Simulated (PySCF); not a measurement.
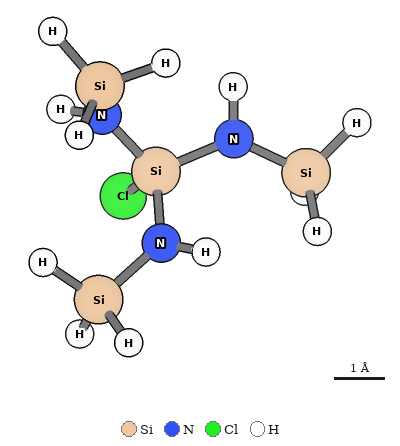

Fig. 1: The input geometry (ball-and-stick view, seen at a tilt). Bond lengths as drawn: Cl–Si 2.04 Å, H–N 1.00 to 1.06 Å, H–Si 1.43 to 1.48 Å and N–Si 1.70 to 1.76 Å.

**Geometry relaxation, with input and output: Si4N3H12Cl**

The run: geometry relaxation of Si4N3H12Cl, SMILES [SiH3]N[Si](Cl)(N[SiH3])N[SiH3]. Method and program: PBE0-D3(BJ)/def2-SVP geometry optimisation, gas phase (PySCF 2.14.0).

### Input
```
{"job": {"xc": "PBE0", "basis": "def2-SVP", "d3": "d3bj", "grid": 2, "kind": "geom", "shake": 0.01}, "charge": 0, "multiplicity": 1}
Si     1.295982    -2.117300     1.426031
N      0.874809    -0.511901     0.842683
Si     0.255518    -0.065017    -0.713406
N      0.097580     1.650270    -0.711244
Si     1.234511     2.863752    -0.361000
N     -1.237692    -0.793248    -1.105189
Si    -2.653908    -0.799093    -0.126136
Cl     1.595461    -0.675814    -2.119042
H      2.458436    -2.592236     0.743612
H      1.523971    -1.912564     2.861884
H      0.136716    -2.997911     1.190755
H      0.963479     0.249263     1.508513
H     -0.782823     1.964719    -1.213666
H      1.731766     2.621496     1.007262
H      2.345245     2.845956    -1.303902
H      0.486916     4.138015    -0.414904
H     -1.188601    -1.495823    -1.817433
H     -3.707907    -1.348596    -0.993233
H     -2.942376     0.584364     0.241461
H     -2.532942    -1.603618     1.090073
```

The first line tells a small driver script what to run in PySCF; the rest is the geometry in Å.

Hardware: 1 CPU thread, shared host.

Command:
```bash
OMP_NUM_THREADS=1 python <driver script> task.json out
```

### Output
```
step   0  E = -1788.38367757  max force = 0.049462
step   1  E = -1788.39401992  max force = 0.013052
step   2  E = -1788.39493883  max force = 0.003890
step   3  E = -1788.39519271  max force = 0.002883
step   4  E = -1788.39556850  max force = 0.003867
step   5  E = -1788.39603861  max force = 0.008162
step   6  E = -1788.39648069  max force = 0.008060
step   7  E = -1788.39687384  max force = 0.003969
step   8  E = -1788.39699198  max force = 0.000990
step   9  E = -1788.39703940  max force = 0.001151
step  10  E = -1788.39713277  max force = 0.002281
step  11  E = -1788.39725907  max force = 0.003379
step  12  E = -1788.39744814  max force = 0.003286
step  13  E = -1788.39760326  max force = 0.002245
step  14  E = -1788.39776584  max force = 0.001996
step  15  E = -1788.39783662  max force = 0.001668
step  16  E = -1788.39795537  max force = 0.001720
step  17  E = -1788.39802519  max force = 0.001505
step  18  E = -1788.39805690  max force = 0.000638
step  19  E = -1788.39807083  max force = 0.000407
optimisation converged
```

### Trajectory as extended XYZ (Å, eV, eV/Å), 11 of the 20 frames kept, from step=0 to step=19
```
20
Properties=species:S:1:pos:R:3:forces:R:3 step=0 energy=-48664.39860
Si    1.2960   -2.1173    1.4260   -1.0704   1.4252   0.0553
N     0.8748   -0.5119    0.8427   -0.1588  -0.0742  -0.2843
Si    0.2555   -0.0650   -0.7134    0.1312   0.5641   1.1456
N     0.0976    1.6503   -0.7112   -2.5434  -0.4960  -1.1755
Si    1.2345    2.8638   -0.3610   -0.0296   0.4502   0.4074
N    -1.2377   -0.7933   -1.1052    0.3692   0.1501  -0.0444
Si   -2.6539   -0.7991   -0.1261   -0.0979  -0.1137  -0.2762
Cl    1.5955   -0.6758   -2.1190    0.5069  -0.4011  -0.6688
H     2.4584   -2.5922    0.7436    1.0623  -0.6615  -0.5030
H     1.5240   -1.9126    2.8619    0.1670  -0.2022   0.4903
H     0.1367   -2.9979    1.1908   -0.1618  -0.4394  -0.0280
H     0.9635    0.2493    1.5085    0.0154   0.0133   0.0033
H    -0.7828    1.9647   -1.2137    1.4871  -0.5068   0.7879
H     1.7318    2.6215    1.0073    0.3117   0.0809   0.3479
H     2.3453    2.8460   -1.3039    0.6587   0.1748  -0.3889
H     0.4869    4.1380   -0.4149    0.0455   0.3628  -0.0107
H    -1.1886   -1.4958   -1.8174   -0.0182  -0.4255  -0.5436
H    -3.7079   -1.3486   -0.9932   -0.4486  -0.1488  -0.1020
H    -2.9424    0.5844    0.2415   -0.2108   0.5891   0.2487
H    -2.5329   -1.6036    1.0901   -0.0156  -0.3414   0.5390
20
Properties=species:S:1:pos:R:3:forces:R:3 step=2 energy=-48664.70504
Si    1.2733   -2.1554    0.4231    0.0209  -0.0495  -0.0052
N     0.7944   -0.5987   -0.2108   -0.0254   0.0256   0.0349
Si    0.2041   -0.2356   -1.7819    0.1146  -0.0930  -0.2000
N     0.0495    1.4742   -1.8983   -0.1668   0.0525  -0.1967
Si    1.2027    2.7147   -1.4825    0.0566   0.0762   0.0013
N    -1.2781   -1.0205   -2.1655   -0.0372   0.0106   0.0073
Si   -2.7102   -1.0648   -1.1668   -0.0127  -0.0087   0.0416
Cl    1.5447   -1.0014   -3.2048   -0.1225   0.0635   0.1643
H     2.5308   -2.6777   -0.1918    0.0187   0.0195   0.0011
H     1.4886   -1.9910    1.8910   -0.0227   0.0033   0.0050
H     0.1982   -3.1628    0.1734    0.0011   0.0102  -0.0010
H     0.9361    0.1979    0.4039    0.0145   0.0042  -0.0078
H    -0.6810    1.7645   -2.5530    0.1662  -0.0885   0.1609
H     1.7150    2.4540   -0.1023   -0.0115  -0.0111   0.0056
H     2.3854    2.7818   -2.3963   -0.0122  -0.0109  -0.0026
H     0.5032    4.0328   -1.5205   -0.0071  -0.0070   0.0147
H    -1.2525   -1.6508   -2.9613    0.0086   0.0136  -0.0073
H    -3.8391   -1.5732   -2.0012    0.0016   0.0041  -0.0125
H    -3.0188    0.3171   -0.6895    0.0154  -0.0063   0.0043
H    -2.5756   -1.9446    0.0357   -0.0002  -0.0083  -0.0079
20
Properties=species:S:1:pos:R:3:forces:R:3 step=4 energy=-48664.72217
Si    1.2675   -2.1216    0.4311    0.0339   0.0974  -0.0394
N     0.7418   -0.5836   -0.2173   -0.0556  -0.0408   0.0181
Si    0.1899   -0.2401   -1.8096   -0.1418   0.0747   0.1989
N     0.0663    1.4709   -1.9511    0.1125   0.0462  -0.0074
Si    1.2265    2.7028   -1.5086   -0.1090  -0.1196   0.0100
N    -1.3079   -0.9990   -2.1904    0.0019   0.0388   0.0207
Si   -2.6904   -1.0935   -1.1253    0.0639  -0.0356  -0.0433
Cl    1.5365   -1.0453   -3.1634    0.1438  -0.0996  -0.1579
H     2.6127   -2.5323   -0.0799   -0.0253  -0.0175   0.0422
H     1.3308   -1.9706    1.9147    0.0106  -0.0233   0.0115
H     0.2823   -3.1834    0.0719    0.0072  -0.0192  -0.0288
H     0.8435    0.2195    0.3969    0.0036   0.0053  -0.0046
H    -0.6555    1.7594   -2.6055   -0.0405   0.0301  -0.0272
H     1.7130    2.4031   -0.1271    0.0283   0.0193  -0.0070
H     2.4129    2.7672   -2.4150    0.0163   0.0262  -0.0035
H     0.5292    4.0211   -1.5206    0.0111   0.0261  -0.0085
H    -1.3131   -1.5863   -3.0183   -0.0172  -0.0116  -0.0051
H    -3.8719   -1.4790   -1.9529   -0.0236   0.0086   0.0179
H    -2.9128    0.2451   -0.5036   -0.0033   0.0082   0.0096
H    -2.5305   -2.0939   -0.0253   -0.0169  -0.0136   0.0039
20
Properties=species:S:1:pos:R:3:forces:R:3 step=6 energy=-48664.74699
Si    1.2420   -2.0294    0.4539   -0.0379   0.0680  -0.0077
N     0.5835   -0.5489   -0.2073    0.0208  -0.0793  -0.0518
Si    0.1449   -0.2337   -1.8434   -0.3593   0.2600   0.4145
N     0.1154    1.4769   -2.0552    0.2504  -0.0716   0.1421
Si    1.2970    2.6805   -1.5910   -0.1091  -0.1292  -0.0003
N    -1.3862   -0.9220   -2.2329    0.0526   0.0206   0.0176
Si   -2.6302   -1.1965   -1.0361    0.0332  -0.0009  -0.0535
Cl    1.5143   -1.1506   -3.0763    0.3102  -0.2006  -0.2819
H     2.7248   -2.1397    0.2913   -0.0106  -0.0165   0.0187
H     0.9175   -2.0570    1.9119    0.0245  -0.0108   0.0050
H     0.5935   -3.1863   -0.2282    0.0202  -0.0061  -0.0216
H     0.5606    0.2542    0.4148   -0.0031   0.0140  -0.0081
H    -0.6002    1.7768   -2.7043   -0.1737   0.1111  -0.1513
H     1.7925    2.3372   -0.2236    0.0240   0.0069  -0.0161
H     2.4731    2.7557   -2.5102    0.0152   0.0318  -0.0026
H     0.6208    4.0104   -1.5551    0.0120   0.0191  -0.0229
H    -1.4745   -1.3888   -3.1299   -0.0229  -0.0146  -0.0052
H    -3.9465   -1.2651   -1.7407   -0.0099  -0.0018   0.0223
H    -2.6198   -0.0518   -0.0800   -0.0361   0.0057   0.0002
H    -2.4520   -2.4613   -0.2570   -0.0005  -0.0058   0.0027
20
Properties=species:S:1:pos:R:3:forces:R:3 step=8 energy=-48664.76091
Si    1.2537   -2.0112    0.4613    0.0093  -0.0497   0.0050
N     0.5539   -0.5419   -0.1773   -0.0096   0.0237  -0.0116
Si    0.1181   -0.2127   -1.8078   -0.0014  -0.0212  -0.0390
N     0.1142    1.4930   -2.0391   -0.0378  -0.0226   0.0063
Si    1.3307    2.6714   -1.6209    0.0509   0.0478  -0.0121
N    -1.4070   -0.8973   -2.2190    0.0113   0.0179  -0.0117
Si   -2.6538   -1.2269   -1.0416   -0.0360  -0.0303   0.0144
Cl    1.5098   -1.1488   -3.0510   -0.0034   0.0129   0.0238
H     2.7450   -2.0523    0.3669    0.0065   0.0141   0.0000
H     0.8794   -2.1168    1.9040   -0.0087   0.0042  -0.0037
H     0.6973   -3.1682   -0.2977   -0.0024   0.0085   0.0033
H     0.5058    0.2533    0.4541    0.0085   0.0017  -0.0042
H    -0.6160    1.8110   -2.6724    0.0150  -0.0138   0.0180
H     1.8866    2.3212   -0.2795   -0.0078  -0.0096  -0.0017
H     2.4703    2.7428   -2.5874   -0.0096  -0.0039  -0.0028
H     0.6829    4.0162   -1.5642   -0.0036  -0.0053   0.0049
H    -1.4890   -1.3465   -3.1267    0.0072   0.0184   0.0158
H    -3.9682   -1.2954   -1.7495    0.0033  -0.0037  -0.0056
H    -2.6828   -0.1149   -0.0473    0.0018   0.0032  -0.0069
H    -2.4603   -2.5152   -0.3045    0.0064   0.0077   0.0077
20
Properties=species:S:1:pos:R:3:forces:R:3 step=10 energy=-48664.76474
Si    1.2502   -2.0057    0.4711   -0.0092   0.0395  -0.0002
N     0.5359   -0.5347   -0.1529   -0.0141  -0.0173   0.0374
Si    0.1013   -0.1881   -1.7784    0.1173  -0.0756  -0.0832
N     0.1044    1.5170   -2.0000   -0.0508   0.0614  -0.0078
Si    1.3668    2.6745   -1.6550   -0.0007  -0.0215  -0.0185
N    -1.4170   -0.8738   -2.2065   -0.0340   0.0011   0.0098
Si   -2.6694   -1.2670   -1.0523    0.0245   0.0177   0.0037
Cl    1.5106   -1.1111   -3.0221   -0.0556   0.0448   0.0552
H     2.7450   -1.9999    0.4279   -0.0065  -0.0055  -0.0008
H     0.8284   -2.1559    1.8966    0.0013  -0.0114   0.0024
H     0.7452   -3.1509   -0.3373   -0.0001  -0.0097  -0.0008
H     0.4791    0.2535    0.4865    0.0107   0.0024  -0.0005
H    -0.6526    1.8473   -2.5949    0.0269  -0.0249   0.0187
H     2.0154    2.2800   -0.3697    0.0035   0.0013   0.0025
H     2.4246    2.7509   -2.7093   -0.0016   0.0041  -0.0036
H     0.7429    4.0247   -1.5209    0.0004   0.0025   0.0100
H    -1.4811   -1.3043   -3.1239   -0.0108   0.0036  -0.0270
H    -3.9651   -1.3829   -1.7871    0.0035  -0.0089  -0.0048
H    -2.7610   -0.1633   -0.0524   -0.0056  -0.0027   0.0037
H    -2.4328   -2.5497   -0.3188    0.0008  -0.0009   0.0037
20
Properties=species:S:1:pos:R:3:forces:R:3 step=11 energy=-48664.76817
Si    1.2229   -2.0014    0.4895   -0.0380   0.1020  -0.0006
N     0.5033   -0.5265   -0.1230   -0.0257  -0.0503   0.0625
Si    0.0849   -0.1512   -1.7461    0.1737  -0.0906  -0.0825
N     0.0888    1.5555   -1.9460   -0.0001   0.1095  -0.0073
Si    1.4083    2.6801   -1.7085   -0.0690  -0.0859  -0.0143
N    -1.4259   -0.8349   -2.2010   -0.0416  -0.0242   0.0389
Si   -2.6602   -1.3243   -1.0615    0.0628   0.0460  -0.0163
Cl    1.5212   -1.0441   -2.9841   -0.0656   0.0549   0.0509
H     2.7170   -1.9449    0.5326   -0.0113  -0.0234  -0.0045
H     0.7261   -2.2170    1.8822    0.0121  -0.0182   0.0061
H     0.7934   -3.1258   -0.3870    0.0071  -0.0210  -0.0070
H     0.4338    0.2521    0.5267    0.0110   0.0071  -0.0007
H    -0.7043    1.9011   -2.4812    0.0075  -0.0191  -0.0036
H     2.1875    2.2110   -0.5258    0.0169   0.0108   0.0026
H     2.3308    2.7811   -2.8803    0.0078   0.0144  -0.0035
H     0.8337    4.0333   -1.4462    0.0093   0.0102   0.0115
H    -1.4758   -1.2319   -3.1341   -0.0367   0.0042  -0.0417
H    -3.9356   -1.5090   -1.8166   -0.0022  -0.0112   0.0004
H    -2.8306   -0.2440   -0.0465   -0.0142  -0.0065   0.0081
H    -2.3486   -2.5987   -0.3425   -0.0040  -0.0084   0.0011
20
Properties=species:S:1:pos:R:3:forces:R:3 step=13 energy=-48664.77754
Si    1.1093   -2.0063    0.5430   -0.0510   0.0880   0.0010
N     0.4225   -0.5107   -0.0565   -0.0450  -0.0515   0.0453
Si    0.0671   -0.0576   -1.6774    0.0693  -0.0269   0.0111
N     0.0714    1.6562   -1.8170    0.1089   0.0728  -0.0518
Si    1.4763    2.7025   -1.8567   -0.1154  -0.1025   0.0437
N    -1.4390   -0.7233   -2.1785    0.0644  -0.1050   0.0488
Si   -2.5728   -1.4690   -1.0712    0.0470   0.0600  -0.0240
Cl    1.5562   -0.8615   -2.9038   -0.0151   0.0206  -0.0105
H     2.5775   -1.8923    0.8056   -0.0053  -0.0273  -0.0109
H     0.4378   -2.3688    1.8285    0.0146  -0.0071   0.0053
H     0.8582   -3.0646   -0.4731    0.0200  -0.0143  -0.0129
H     0.3381    0.2511    0.6116    0.0134   0.0137  -0.0016
H    -0.7943    2.0320   -2.1932   -0.0421   0.0163  -0.0157
H     2.5185    2.0534   -1.0110    0.0217   0.0251  -0.0048
H     2.0179    2.9181   -3.2328    0.0118   0.0122  -0.0073
H     1.1073    4.0341   -1.2886    0.0133   0.0123   0.0020
H    -1.5019   -1.0040   -3.1529   -0.0742   0.0362  -0.0275
H    -3.8025   -1.7918   -1.8549   -0.0102  -0.0090   0.0088
H    -2.9087   -0.5085    0.0199   -0.0194  -0.0052   0.0051
H    -2.0680   -2.7286   -0.4406   -0.0069  -0.0084  -0.0042
20
Properties=species:S:1:pos:R:3:forces:R:3 step=15 energy=-48664.78389
Si    1.0832   -2.0121    0.5455    0.0205  -0.0411   0.0034
N     0.4209   -0.5122   -0.0618   -0.0250   0.0044  -0.0173
Si    0.0892   -0.0682   -1.6922   -0.0858   0.0523   0.0465
N     0.0834    1.6475   -1.8442    0.0077  -0.0371  -0.0344
Si    1.4632    2.7177   -1.8573    0.0222   0.0302   0.0087
N    -1.4226   -0.7358   -2.1758    0.0846  -0.0802  -0.0174
Si   -2.5450   -1.4734   -1.0546   -0.0222   0.0050   0.0111
Cl    1.5768   -0.8639   -2.9149    0.0310  -0.0161  -0.0174
H     2.5535   -1.9312    0.8059    0.0049   0.0071   0.0018
H     0.4104   -2.3680    1.8322   -0.0037   0.0093  -0.0026
H     0.8268   -3.0709   -0.4708   -0.0024   0.0097   0.0004
H     0.3489    0.2588    0.5974    0.0110   0.0027  -0.0055
H    -0.7867    2.0107   -2.2250   -0.0053   0.0054   0.0127
H     2.5206    2.0950   -1.0097   -0.0063  -0.0095  -0.0018
H     2.0171    2.9635   -3.2249   -0.0035  -0.0017   0.0023
H     1.0693    4.0392   -1.2799   -0.0038  -0.0028  -0.0014
H    -1.5334   -0.9828   -3.1557   -0.0290   0.0500   0.0127
H    -3.7950   -1.7716   -1.8173    0.0021   0.0012  -0.0030
H    -2.8576   -0.5289    0.0573   -0.0036   0.0031  -0.0029
H    -2.0524   -2.7526   -0.4536    0.0067   0.0080   0.0039
20
Properties=species:S:1:pos:R:3:forces:R:3 step=17 energy=-48664.78902
Si    1.0790   -2.0238    0.5452    0.0280  -0.0250  -0.0005
N     0.4110   -0.5220   -0.0534    0.0035   0.0176  -0.0127
Si    0.1013   -0.0718   -1.6860    0.0020   0.0199  -0.0413
N     0.0805    1.6430   -1.8449   -0.0774  -0.0404  -0.0381
Si    1.4486    2.7240   -1.8783    0.0706   0.0662  -0.0018
N    -1.3962   -0.7622   -2.1686   -0.0104  -0.0431   0.0018
Si   -2.5279   -1.4797   -1.0442   -0.0330  -0.0152   0.0109
Cl    1.6202   -0.8368   -2.8964   -0.0232   0.0069   0.0239
H     2.5455   -1.9358    0.8266   -0.0028   0.0180   0.0040
H     0.3915   -2.3999    1.8177   -0.0046  -0.0060  -0.0012
H     0.8492   -3.0654   -0.4943   -0.0161  -0.0026   0.0100
H     0.3576    0.2545    0.6011    0.0049  -0.0108   0.0088
H    -0.8100    2.0049   -2.1793    0.0417  -0.0080   0.0322
H     2.5513    2.0682   -1.1185   -0.0064   0.0003   0.0059
H     1.9291    3.0405   -3.2594   -0.0098  -0.0101   0.0013
H     1.0817    4.0162   -1.2209   -0.0041  -0.0076   0.0018
H    -1.5697   -0.9264   -3.1556    0.0169   0.0273  -0.0062
H    -3.7579   -1.8109   -1.8260    0.0038   0.0005  -0.0032
H    -2.8856   -0.5190    0.0411    0.0056   0.0032  -0.0002
H    -2.0286   -2.7367   -0.4055    0.0107   0.0087   0.0044
20
Properties=species:S:1:pos:R:3:forces:R:3 step=19 energy=-48664.79026
Si    1.0839   -2.0271    0.5430   -0.0039   0.0112   0.0005
N     0.4096   -0.5264   -0.0544    0.0076  -0.0013  -0.0016
Si    0.1004   -0.0720   -1.6866    0.0076  -0.0030   0.0068
N     0.0785    1.6426   -1.8438    0.0075  -0.0096  -0.0209
Si    1.4465    2.7287   -1.8861   -0.0108  -0.0091   0.0044
N    -1.3917   -0.7748   -2.1663   -0.0166   0.0033   0.0041
Si   -2.5276   -1.4874   -1.0417    0.0120   0.0039  -0.0061
Cl    1.6256   -0.8272   -2.8929   -0.0028   0.0007  -0.0007
H     2.5489   -1.9250    0.8264    0.0003  -0.0013  -0.0014
H     0.3971   -2.4077    1.8149    0.0018  -0.0031   0.0006
H     0.8542   -3.0708   -0.4941    0.0001  -0.0031   0.0018
H     0.3670    0.2497    0.6014   -0.0030  -0.0045   0.0018
H    -0.8192    2.0101   -2.1479   -0.0047   0.0115   0.0118
H     2.5643    2.0595   -1.1617    0.0019   0.0052   0.0019
H     1.8907    3.0692   -3.2729    0.0024  -0.0018  -0.0010
H     1.0903    4.0060   -1.1951   -0.0011   0.0016  -0.0017
H    -1.5814   -0.9010   -3.1557    0.0035   0.0023  -0.0037
H    -3.7428   -1.8466   -1.8339   -0.0002  -0.0018   0.0019
H    -2.9109   -0.5154    0.0253   -0.0023  -0.0007   0.0002
H    -2.0127   -2.7238   -0.3773    0.0006  -0.0003   0.0011
```

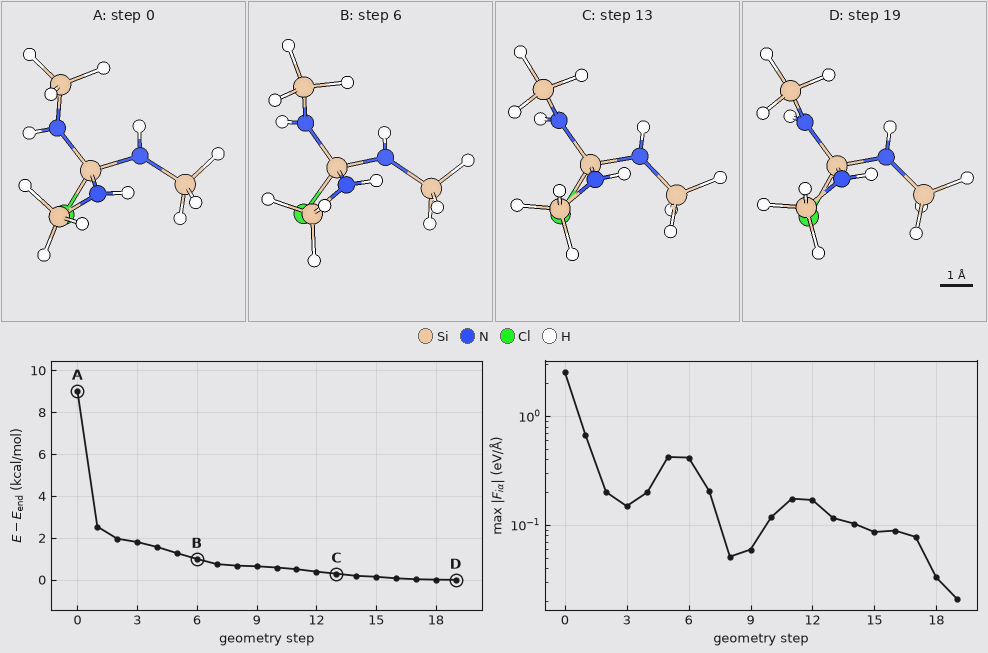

Fig. 2: Frames of the relaxation (ball-and-stick view, seen at a tilt) above the curves, on which the letters mark them (steps are counted from 0).

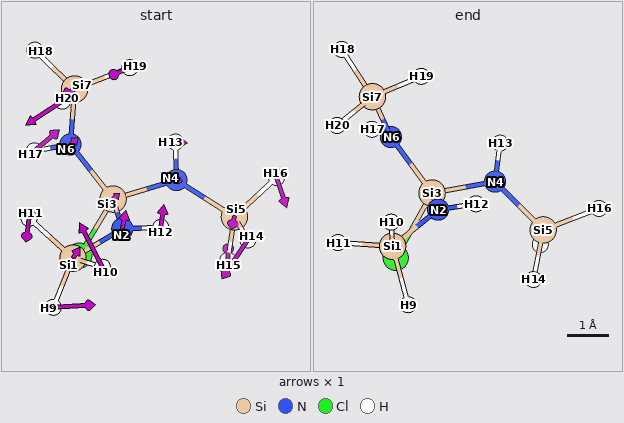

Fig. 3: Before (left) and after (right) the relaxation, at one scale (ball-and-stick view, seen at a tilt). The pink arrows give the displacements, at true length. Over 19 geometry steps the energy falls by 9.03 kcal/mol. The largest force component goes from 2.5 to 0.021 eV/Å. H14 moves most after the best rigid fit: 1.47 Å. By element the largest moves are H 1.47 Å, Si 0.51 Å, N 0.51 Å, Cl 0.30 Å. Among the contacts that change: Si1–H9 1.429 → 1.496 Å, Si3–Cl8 2.036 → 2.086 Å, N4–Si5 1.699 → 1.747 Å, N4–H13 1.061 → 1.017 Å. Among the angles that change: N2–Si3–N6 114.1° → 108.2°, N2–Si1–H10 103.5° → 109.4°, H9–Si1–H10 112.8° → 107.8°. (Atoms are counted from 1 in the order of the input.)

### Key numbers

| quantity | value |
| --- | --- |
| outcome | converged |
| total energy | −1788.398071 hartree |
| dipole moment | 2.12 D |
| point group | C1 |
| wall time | 9.6 min |
| peak memory | 1.2 GiB |

Hardware used: one thread of Arm Neoverse V1. The machine was shared with other jobs.
